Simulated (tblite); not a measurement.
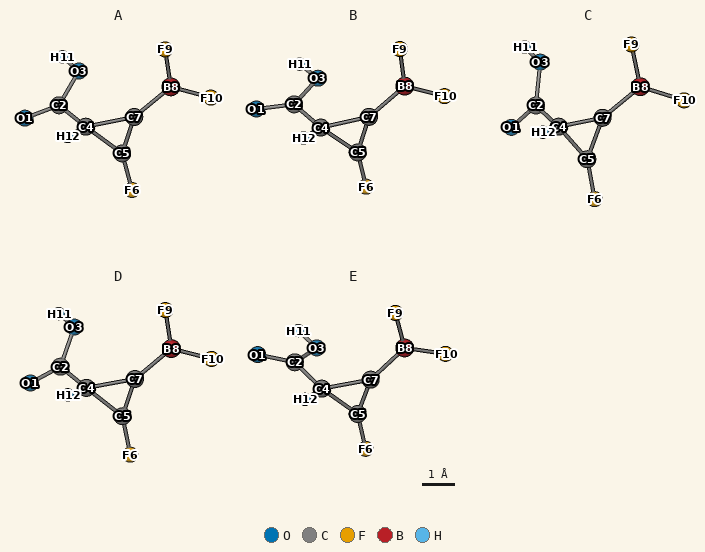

5 geometries from one relaxation of C4H2BF3O2, in shuffled order. Style: ball-and-stick. Shown at a tilt.

The calculation used tblite, GFN2-xTB geometry optimisation, gas phase. 

Question: Put them in the order of the run, from the start to the converged end.

Answer: C, D, A, B, E. They are steps 0, 38, 46, 55, 95, at +2.375 eV, +0.172 eV, +0.116 eV, +0.056 eV relative to the last. After 95 geometry steps the energy has fallen by 2.375 eV. The largest move after the best rigid fit is that of O1, 1.65 Å. Largest moves by element: O 1.65 Å, H 0.89 Å, F 0.55 Å, C 0.31 Å, B 0.14 Å. Some distances before and after: C4–C7 1.403 → 1.554 Å, C5–C7 1.456 → 1.305 Å, B8–F10 1.451 → 1.315 Å, B8–F9 1.440 → 1.314 Å. Among the angles between lasting bonds that change: C2–O3–H11 122.0° → 110.0°, C5–C4–C7 62.1° → 50.9°, C4–C5–C7 58.4° → 67.5°. Among other motions, torsion angles change about C2–C4 by about 85°. Cost: 0.6 s on 1 thread of Arm Neoverse V1 (shared host).
